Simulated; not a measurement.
# HfN/AlN/NbN: conductance against the thickness of the layer, part 5 of 7

Aim: the conductance of HfN/AlN/NbN junctions as the barrier thickens. The lower electrode is HfN rock salt(111), the upper one NbN rock salt(111); the barrier is AlN wurtzite(0001) (whole bilayers). In the first transport cell, after relaxation, the nearest pair of electrode and barrier is N–Al at 2.53 Å, at a slant, at the lower face and Nb–N at 2.09 Å, along the normal, at the upper one. All share a net of side 3.13 Å, which strains the lower electrode by -2.3 %, the upper one by +0.1 % and the barrier by +0.0 %, against typed lattice constants near PBE's. The first steps treat the bulk electrodes alone.

PBE DFT, plane waves, PAW files (the session's first sound run).

So far, transmission at the Fermi level (a spin, zone mean): step 5 (transmission over a wide range of energy) 1.3e-4. Also channels of the lower lead: step 5 1.29.

### Step 6. Conductance on a fine mesh, atomic planes in the barrier 4, gap between the electrodes 7.01 Å

Level of this step: PBE DFT, plane waves, PAW files; ballistic transmission by layer matching between semi-infinite leads.

System of this step: HfN/AlN/NbN. The cell holds 34 atoms: 17 N, 7 Hf, 2 Al and 8 Nb. Its edges and angles: a = 3.130 Å, b = 3.130 Å, c = 57.536 Å, α = 90.0°, β = 90.0°, γ = 120.0°. Regions: left electrode, 15 atoms (8 N and 7 Hf); barrier, 4 atoms (2 N and 2 Al); right electrode, 15 atoms (8 Nb and 7 N). Vacuum lies along c.

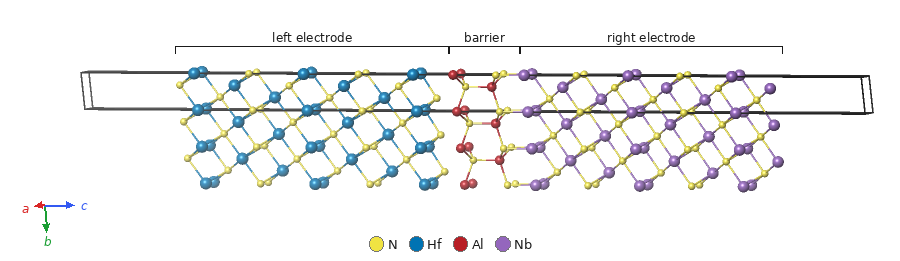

The cell of this step (nitrogen yellow, hafnium blue, aluminium red, niobium purple). Bonds to atoms that aren't drawn are left out. 1×3×1 cells are drawn. Some periodic images of atoms are drawn too.

The conductance needs T(E) within ten thermal energies of the Fermi level, on steps under 1.5 kT, and a finer mesh (30×30), since the current can rest on few wavevectors.

Input file input.yaml:

```yaml
crystal:
  lattice:
    - [3.13, 0.0, 0.0]
    - [-1.565, 2.7106595138, 0.0]
    - [0.0, 0.0, 57.5362966615]
  atoms:
    - { symbol: "N", position: [0.66666667, 0.33333333, 0.1216623315] }
    - { symbol: Hf, position: [0.0, 0.0, 0.1450419361] }
    - { symbol: "N", position: [0.33333333, 0.66666667, 0.1684215407] }
    - { symbol: Hf, position: [0.66666667, 0.33333333, 0.1918011452] }
    - { symbol: "N", position: [0.0, 0.0, 0.2151807498] }
    - { symbol: Hf, position: [0.33333333, 0.66666667, 0.2385603544] }
    - { symbol: "N", position: [0.66666667, 0.33333333, 0.2619399589] }
    - { symbol: Hf, position: [0.0, 0.0, 0.2853195635] }
    - { symbol: "N", position: [0.33333333, 0.66666667, 0.308699168] }
    - { symbol: Hf, position: [0.66666667, 0.33333333, 0.3320787726] }
    - { symbol: "N", position: [0.0, 0.0, 0.3554583772] }
    - { symbol: Hf, position: [0.33333333, 0.66666667, 0.3788379817] }
    - { symbol: "N", position: [0.66666667, 0.33333333, 0.4022175863] }
    - { symbol: Hf, position: [0.0, 0.0, 0.4255971908] }
    - { symbol: "N", position: [0.33333333, 0.66666667, 0.4460595384] }
    - { symbol: "N", position: [0.66666667, 0.33333333, 0.4878931346] }
    - { symbol: Al, position: [0.0, 0.0, 0.4768405544] }
    - { symbol: "N", position: [0.0, 0.0, 0.5316737629] }
    - { symbol: Al, position: [0.66666667, 0.33333333, 0.5214464418] }
    - { symbol: Nb, position: [0.0, 0.0, 0.5679437712] }
    - { symbol: "N", position: [0.33333333, 0.66666667, 0.5904764723] }
    - { symbol: Nb, position: [0.66666667, 0.33333333, 0.6126196412] }
    - { symbol: "N", position: [0.0, 0.0, 0.6347628101] }
    - { symbol: Nb, position: [0.33333333, 0.66666667, 0.6569059791] }
    - { symbol: "N", position: [0.66666667, 0.33333333, 0.679049148] }
    - { symbol: Nb, position: [0.0, 0.0, 0.701192317] }
    - { symbol: "N", position: [0.33333333, 0.66666667, 0.7233354859] }
    - { symbol: Nb, position: [0.66666667, 0.33333333, 0.7454786548] }
    - { symbol: "N", position: [0.0, 0.0, 0.7676218238] }
    - { symbol: Nb, position: [0.33333333, 0.66666667, 0.7897649927] }
    - { symbol: "N", position: [0.66666667, 0.33333333, 0.8119081616] }
    - { symbol: Nb, position: [0.0, 0.0, 0.8340513306] }
    - { symbol: "N", position: [0.33333333, 0.66666667, 0.8561944995] }
    - { symbol: Nb, position: [0.66666667, 0.33333333, 0.8783376685] }
kpoints:
  mp_grid: { grid: [12, 12, 1] }
scf:
  occupations: { method: fermi_dirac, width: 0.1 }
  max_iter: 150
hamiltonian:
  xc: pbe
output:
  transmission:
    kmesh: [30, 30]
    e_range: [-0.26, 0.27]
    de: 0.0375
    leads: [[6, 8], [26, 28]]
```

Launch:

```console
dft run input.yaml --threads 4 --pin off --max-ram 12288MiB --backend cpu --events-out ev --progress --plain --runs-dir out
```

Numbers of over 12 decimals in the logs are rounded to 6 here.

Output:

```text
[...]
Crystal: 34 atoms, lattice volume = 488.159 Å³
Basis set: ecut = 420 eV, 9493 PW (Γ)
Bands: 227, of which v1, the nominal top of the filled ones, is band 189 counted from 1 (188 counted from 0)
Symmetry: 6 space group operations
[...]
k-points: 19 of 144 (time reversal used)
[...]
SCF iter   1: F=—  HF=-154112.466688 eV  |F-HF|=—  |Δ(HF+E_count)|=         —  Δρ=3.17e-2  dr2=1.24e3  ethr=1.77e-3  ⟨swp⟩=7.8  Hψ=19807  notcnv=0  defer=17
[...]
SCF iter  15: F=-154108.910234 eV  HF=-154108.910234 eV  |F-HF|=4.22e-9  |Δ(HF+E_count)|=   3.73e-9  Δρ=6.03e-7  dr2=4.37e-9  ethr=2.65e-11  ⟨swp⟩=13.2  Hψ=14178  notcnv=0
SCF 1 converged in 15 iterations: F = -154108.910234 eV  dr2 = 4.37e-9
[...]
transmission: 386 of 3822 steps passed
transmission: 768 of 3822 steps passed
[...]
transmission: 3822 of 3822 steps passed
SCF converged after 15 iterations
Free energy (F): -154108.910234 eV
[...]
Internal energy: -154108.432345 eV  (E = F + TS)
E sigma→0 (E₀):  -154108.671290 eV
Entropy (-TS):   -0.477889 eV (-14.056 meV/atom)
Fermi energy:    14.193936 eV
[...]
--- Band table (eV; the first three rows and the last of 19) ---
  k-point 0: bands = [... 185 lower, 13.4823, 13.6970, 13.7453, 13.7453, 13.9366, 13.9829, 13.9829, 14.1603, ... 34 higher]
  k-point 1: bands = [... 185 lower, 13.5210, 13.6138, 13.7678, 13.8780, 13.8893, 13.9846, 14.0436, 14.1733, ... 34 higher]
  k-point 2: bands = [... 185 lower, 13.4739, 13.7676, 13.8275, 13.8298, 13.9810, 14.0689, 14.2255, 14.2812, ... 34 higher]
  k-point 18: bands = [... 185 lower, 13.9884, 14.3498, 14.6477, 14.6674, 14.7733, 15.1212, 15.1446, 15.1501, ... 34 higher]
--- Transmission ---
  basis      : 73 plane waves across, 42 finite elements along
  points     : 91, standing for a mesh of 30 x 30
  filling    : by the input's occupations and mesh, since the crystals that have channels conduct as metals do. If one of these is a semiconductor, that mesh has misplaced its level
[...]
filled         : 9.3 meV under the level at which it is neutral
    channels       : 1.240000e0 a spin
    conductance    : 1.1472e15 S/m² at 300 K; may be off by some 0.0 % by where its bands' edges are placed, 3.4 % from the k-mesh, 0.5 % from the distance to neutral
    slowest decay  : 0.1590 /Å at (0.3333, 0.3000)
  crystal 1  : N1Nb1, at the sites [26, 28], period 2.5481 Å, over 17.84 Å; its Hamiltonian steps by up to 19.2 meV
[...]
filled         : 9.0 meV under the level at which it is neutral
    channels       : 1.815556e0 a spin
[...]
slowest decay  : 0.0063 /Å at (0.2667, 0.1667)
  junction   : crystal 0 to crystal 1, 16.26 to 40.47 Å
    transmission   : 2.552611e-2 a spin
    conductance    : 2.3675e13 S/m² at 300 K (2.1114e13 on every other point, 2.3517e13 on every other energy)
    error estimate : 0.7 % from the energy spacing and 0.1 % from band edges of the leads and from resonances (wavevectors taken as independent; lower de), 18.5 % from the k-mesh, 99.7 % from the steps of its leads' Hamiltonians or their offsets (lay more layers), 1.2 % from the distance to neutral
    resistance     : 4.1502e-2 Ω µm² beyond half of each lead's own
```

Wall time 4.3 min (4 threads of Arm Neoverse V1, shared host); peak memory 3.2 GiB.

This step gave:

```yaml
free_energy: -154108.9102 eV
fermi_energy: 14.19 eV
transmission_at_the_fermi_level_a_spin_zone_mean: 0.02553
channels_of_the_lower_lead: 1.24
channels_of_the_upper_lead: 1.816
potential_step_in_the_lower_lead: 79.6 meV
ballistic_conductance_of_the_lower_lead: 1.15e15 S/m²
potential_step_in_the_upper_lead: 19.2 meV
ballistic_conductance_of_the_upper_lead: 1.66e15 S/m²
junction_conductance: 2.37e13 S/m²
error_estimates_by_source_in_the_log_s_order: 0.7, 0.1, 18.5, 99.7, 1.2 %
resistance_area_product_beyond_the_leads: 0.04150 Ω um²
```

One spin. Table of transmission, zone mean by energy, zero at the Fermi level:

```csv
energy (eV),"transmission, zone mean"
-0.260,0.0180
-0.223,0.0175
-0.185,0.0175
-0.147,0.0182
-0.110,0.0204
-0.072,0.0232
-0.035,0.0254
0.003,0.0255
0.040,0.0255
0.077,0.0310
0.115,0.0383
0.152,0.0372
0.190,0.0453
0.228,0.0455
0.265,0.0361
```

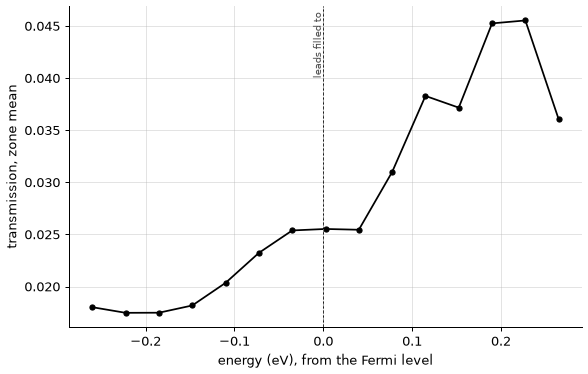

Transmission, zone mean against energy.

One spin. The open channels, zone mean by energy, zero at the Fermi level:

```csv
energy (eV),lower lead,upper lead
-0.260,1.14,1.8
-0.223,1.14,1.83
-0.185,1.16,1.84
-0.147,1.16,1.87
-0.110,1.17,1.90
-0.072,1.21,1.82
-0.035,1.24,1.83
0.003,1.24,1.82
0.040,1.29,1.86
0.077,1.3,1.82
0.115,1.32,1.84
0.152,1.35,1.86
0.190,1.39,1.88
0.228,1.42,1.90
0.265,1.45,1.89
```

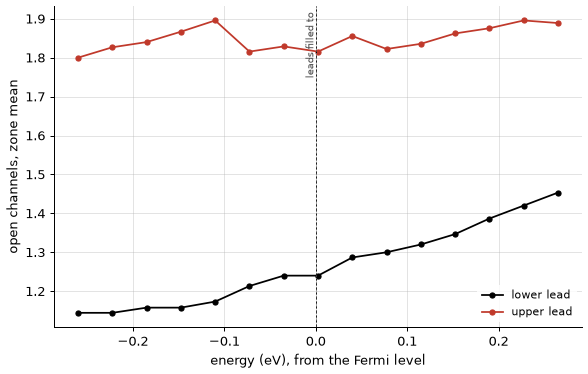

Open channels, zone mean, plotted against energy.

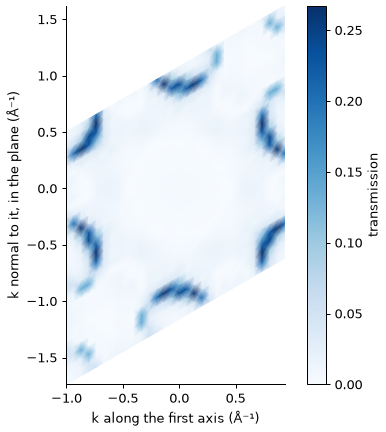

Transmission over k1 and k2. At 0.0025 eV from the Fermi level.

G = 2.4e13 S/m² (1/G = 0.0422 Ω µm²). The largest error estimate is 100 %, from the leads' potential steps. In the worse lead the potential repeats within 80 meV, which the program flags as too much for a lead, so G carries that doubt. By hand, Landauer's formula with T at one energy: G = (e²/h) ΣT / A = 3.874e-5 S × 0.0511 / 8.484 Å² = 2.3e13 S/m², with T summed over both spins. The printed value averages T over the Fermi window and is 1.0 times this.

### Step 7. Conductance on a fine mesh, 38 atoms

System of this step: HfN/AlN/NbN. The cell holds 38 atoms: 19 N, 7 Hf, 4 Al and 8 Nb. Its edges and angles: a = 3.130 Å, b = 3.130 Å, c = 62.540 Å, α = 90.0°, β = 90.0°, γ = 120.0°. Regions: left electrode, 15 atoms (8 N and 7 Hf); barrier, 8 atoms (4 N and 4 Al); right electrode, 15 atoms (8 Nb and 7 N). Vacuum lies along c.

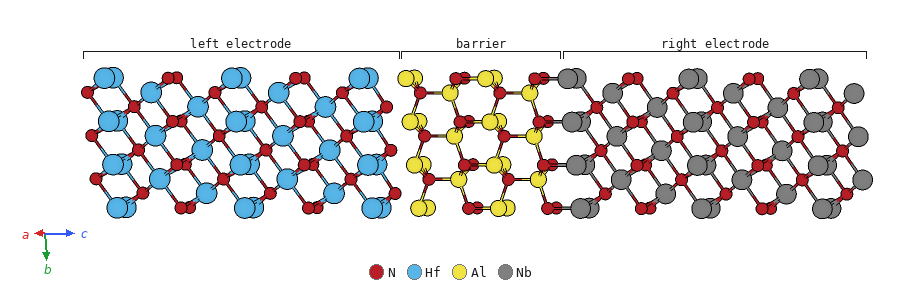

The cell of this step (nitrogen red, hafnium blue, aluminium yellow, niobium grey). Bonds to atoms that aren't drawn are left out. 1×3×1 cells are drawn. Some periodic images of atoms are drawn too.

Barrier layers are added or taken out in the middle, and the relaxed faces stay.

Input file input.yaml:

```yaml
crystal:
  lattice:
    - [3.13, 0.0, 0.0]
    - [-1.565, 2.7106595138, 0.0]
    - [0.0, 0.0, 62.5395754701]
  atoms:
    - { symbol: "N", position: [0.66666667, 0.33333333, 0.1119291256] }
    - { symbol: Hf, position: [0.0, 0.0, 0.1334383197] }
    - { symbol: "N", position: [0.33333333, 0.66666667, 0.1549475137] }
    - { symbol: Hf, position: [0.66666667, 0.33333333, 0.1764567078] }
    - { symbol: "N", position: [0.0, 0.0, 0.1979659018] }
    - { symbol: Hf, position: [0.33333333, 0.66666667, 0.2194750958] }
    - { symbol: "N", position: [0.66666667, 0.33333333, 0.2409842899] }
    - { symbol: Hf, position: [0.0, 0.0, 0.2624934839] }
    - { symbol: "N", position: [0.33333333, 0.66666667, 0.2840026779] }
    - { symbol: Hf, position: [0.66666667, 0.33333333, 0.305511872] }
    - { symbol: "N", position: [0.0, 0.0, 0.327021066] }
    - { symbol: Hf, position: [0.33333333, 0.66666667, 0.3485302601] }
    - { symbol: "N", position: [0.66666667, 0.33333333, 0.3700394541] }
    - { symbol: Hf, position: [0.0, 0.0, 0.3915486481] }
    - { symbol: "N", position: [0.33333333, 0.66666667, 0.410373971] }
    - { symbol: "N", position: [0.66666667, 0.33333333, 0.4488608041] }
    - { symbol: Al, position: [0.0, 0.0, 0.4386924502] }
    - { symbol: "N", position: [0.0, 0.0, 0.4891389032] }
    - { symbol: Al, position: [0.66666667, 0.33333333, 0.4791255471] }
    - { symbol: "N", position: [0.66666667, 0.33333333, 0.5293962719] }
    - { symbol: Al, position: [0.0, 0.0, 0.5194081622] }
    - { symbol: "N", position: [0.0, 0.0, 0.5691407064] }
    - { symbol: Al, position: [0.66666667, 0.33333333, 0.5597315894] }
    - { symbol: Nb, position: [0.0, 0.0, 0.6025090486] }
    - { symbol: "N", position: [0.33333333, 0.66666667, 0.6232390929] }
    - { symbol: Nb, position: [0.66666667, 0.33333333, 0.6436107684] }
    - { symbol: "N", position: [0.0, 0.0, 0.6639824439] }
    - { symbol: Nb, position: [0.33333333, 0.66666667, 0.6843541194] }
    - { symbol: "N", position: [0.66666667, 0.33333333, 0.7047257949] }
    - { symbol: Nb, position: [0.0, 0.0, 0.7250974704] }
    - { symbol: "N", position: [0.33333333, 0.66666667, 0.7454691459] }
    - { symbol: Nb, position: [0.66666667, 0.33333333, 0.7658408214] }
    - { symbol: "N", position: [0.0, 0.0, 0.7862124969] }
    - { symbol: Nb, position: [0.33333333, 0.66666667, 0.8065841724] }
    - { symbol: "N", position: [0.66666667, 0.33333333, 0.8269558479] }
    - { symbol: Nb, position: [0.0, 0.0, 0.8473275234] }
    - { symbol: "N", position: [0.33333333, 0.66666667, 0.8676991989] }
    - { symbol: Nb, position: [0.66666667, 0.33333333, 0.8880708744] }
kpoints:
  mp_grid: { grid: [12, 12, 1] }
scf:
  occupations: { method: fermi_dirac, width: 0.1 }
  max_iter: 150
hamiltonian:
  xc: pbe
output:
  transmission:
    kmesh: [30, 30]
    e_range: [-0.26, 0.27]
    de: 0.0375
    leads: [[6, 8], [30, 32]]
```

Output:

```text
[...]
Crystal: 38 atoms, lattice volume = 530.609 Å³
Basis set: ecut = 420 eV, 10289 PW (Γ)
Bands: 236, of which v1, the nominal top of the filled ones, is band 197 counted from 1 (196 counted from 0)
Symmetry: 6 space group operations
[...]
k-points: 19 of 144 (time reversal used)
[...]
SCF iter   1: F=—  HF=-155961.413894 eV  |F-HF|=—  |Δ(HF+E_count)|=         —  Δρ=3.17e-2  dr2=1.63e3  ethr=1.77e-3  ⟨swp⟩=8.2  Hψ=20766  notcnv=0  defer=11
[...]
SCF iter  15: F=-155957.409826 eV  HF=-155957.409826 eV  |F-HF|=6.90e-9  |Δ(HF+E_count)|=   6.14e-9  Δρ=7.01e-7  dr2=7.38e-9  ethr=2.54e-11  ⟨swp⟩=13.5  Hψ=15516  notcnv=0
SCF 1 converged in 15 iterations: F = -155957.409826 eV  dr2 = 7.38e-9
[...]
transmission: 440 of 4368 steps passed
transmission: 876 of 4368 steps passed
[...]
transmission: 4368 of 4368 steps passed
SCF converged after 15 iterations
Free energy (F): -155957.409826 eV
[...]
Internal energy: -155956.932027 eV  (E = F + TS)
E sigma→0 (E₀):  -155957.170927 eV
Entropy (-TS):   -0.477798 eV (-12.574 meV/atom)
Fermi energy:    13.740944 eV
[...]
--- Band table (eV; the first three rows and the last of 19) ---
  k-point 0: bands = [... 193 lower, 13.0291, 13.2474, 13.2922, 13.2922, 13.4831, 13.5299, 13.5299, 13.7074, ... 35 higher]
  k-point 1: bands = [... 193 lower, 13.0687, 13.1604, 13.3147, 13.4266, 13.4362, 13.5315, 13.5900, 13.7219, ... 35 higher]
  k-point 2: bands = [... 193 lower, 13.0200, 13.3145, 13.3747, 13.3783, 13.5279, 13.6154, 13.7721, 13.8282, ... 35 higher]
  k-point 18: bands = [... 193 lower, 13.5352, 13.8941, 14.1941, 14.2142, 14.3172, 14.6689, 14.6919, 14.6970, ... 35 higher]
--- Transmission ---
  basis      : 73 plane waves across, 48 finite elements along
  points     : 91, standing for a mesh of 30 x 30
[...]
filled         : 9.2 meV under the level at which it is neutral
    channels       : 1.240000e0 a spin
[...]
slowest decay  : 0.1590 /Å at (0.3333, 0.3000)
[...]
filled         : 8.4 meV under the level at which it is neutral
    channels       : 1.815556e0 a spin
[...]
slowest decay  : 0.0063 /Å at (0.2667, 0.1667)
  junction   : crystal 0 to crystal 1, 16.26 to 45.22 Å
    transmission   : 1.319848e-4 a spin
[...]
resistance     : 8.5859e0 Ω µm² beyond half of each lead's own
```

The job ended after 4.9 min (4 threads; peak memory 3.6 GiB).

Numbers from this step:

```yaml
free_energy: -155957.4098 eV
fermi_energy: 13.74 eV
transmission_at_the_fermi_level_a_spin_zone_mean: 1.32e-4
potential_step_in_the_lower_lead: 79.4 meV
potential_step_in_the_upper_lead: 17.6 meV
junction_conductance: 1.16e11 S/m²
error_estimates_by_source_in_the_log_s_order: 0.3, 0.9, 14.3, 85.9, 1 %
resistance_area_product_beyond_the_leads: 8.586 Ω um²
```

One spin. Transmission, zone mean against energy, zero at the Fermi level:

```csv
energy (eV),"transmission, zone mean"
-0.260,1.5e-4
-0.223,1.5e-4
-0.185,1.5e-4
-0.147,1.4e-4
-0.110,1.5e-4
-0.072,1.4e-4
-0.035,1.3e-4
0.003,1.3e-4
0.040,1.2e-4
0.077,1.2e-4
0.115,1.2e-4
0.152,1.2e-4
0.190,1.4e-4
0.228,1.5e-4
0.265,1.2e-4
```

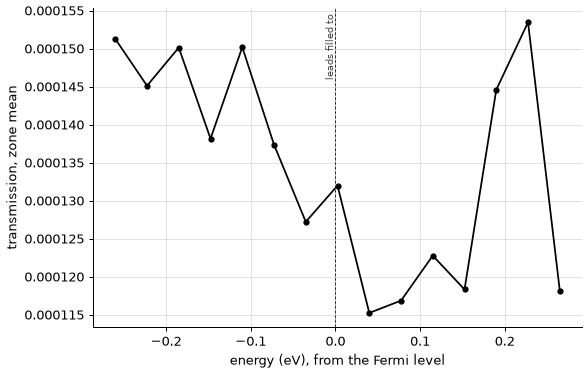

Transmission, zone mean against energy.

One spin. Table of open channels, zone mean by energy, zero at the Fermi level:

```csv
energy (eV),lower lead,upper lead
-0.260,1.14,1.8
-0.223,1.14,1.83
-0.185,1.16,1.84
-0.147,1.16,1.87
-0.110,1.17,1.90
-0.072,1.21,1.82
-0.035,1.24,1.83
0.003,1.24,1.82
0.040,1.29,1.86
0.077,1.3,1.82
0.115,1.32,1.84
0.152,1.35,1.86
0.190,1.39,1.86
0.228,1.42,1.90
0.265,1.45,1.89
```

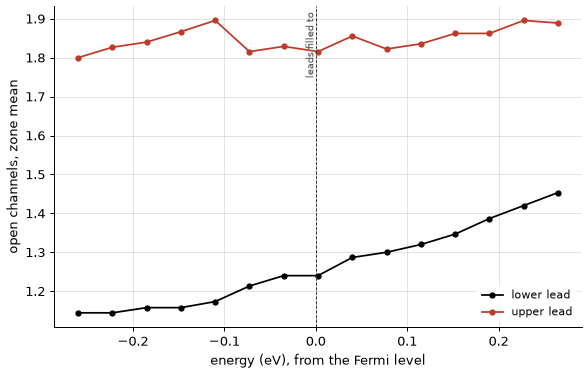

Open channels, zone mean, plotted against energy.

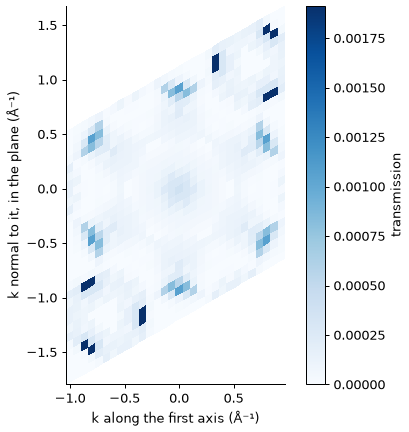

Transmission over k1 and k2. At 0.0025 eV from the Fermi level.

G = 1.2e11 S/m² (1/G = 8.59 Ω µm²), 0.0049 times the step before of this kind. The largest error estimate is 86 %, from the leads' potential steps. In the worse lead the potential repeats within 79 meV, which the program flags as too much for a lead, so G carries that doubt.

(Part 5 of 7 ends here.)

[Logs are printed without paths, hosts, clocks, repeated set-up lines and the standing remarks that a program may print on its own settings, such as how far it seeks lower states.]

[Hosts, paths, dates, database ids (printed as entryN), source tags and the programs' standing remarks are cut or masked in the printed files.]
